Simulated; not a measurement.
Rn²⁺ (Z = 86, 84 electrons) in the configuration [Xe] 4f14 5d10 6s2 6p4 (high spin). It is put inside a hard spherical wall of varying radius. The calculation used the in-house radial solver at this level: scalar-relativistic Kohn-Sham, PBE, spin-polarised, spherical densities, finite nucleus. Wanted, and plotted below: the outer orbital energies (spin up), on a scale that is linear within ±10 eV and logarithmic beyond.

The levels rise as the wall closes in: 6d↑ goes from −11.1 eV at 15 bohr to 368.2 eV at 1.5 bohr and passes zero between 5 and 3 bohr. On compression 6d↑ drops below 7s↑ between 7 and 5 bohr; the level of higher l rises less. The fastest to rise is 7s↑ (by 683.0 eV), the slowest 5d↑ (by 126.2 eV): the wall presses hardest on the most extended orbitals.

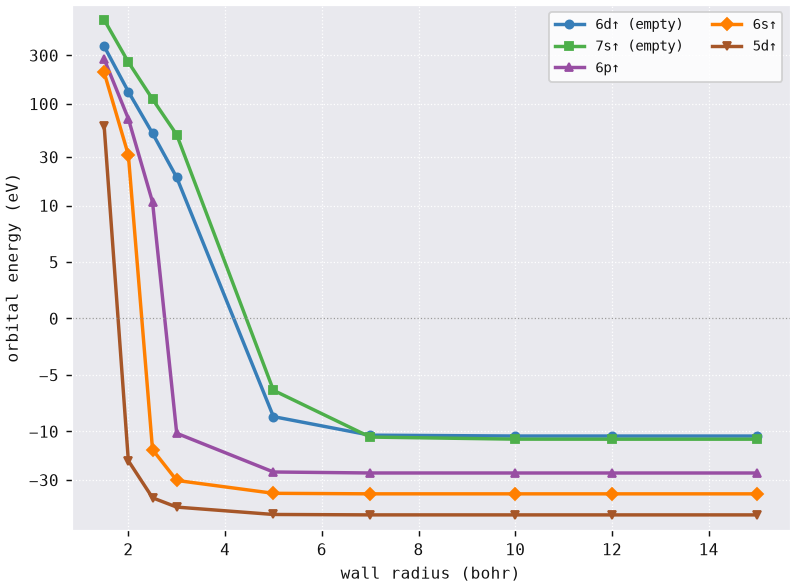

Run times: 9 timed runs behind this took 0.36 to 0.4 s of wall time each (median 0.39 s), on one thread (processor not recorded).
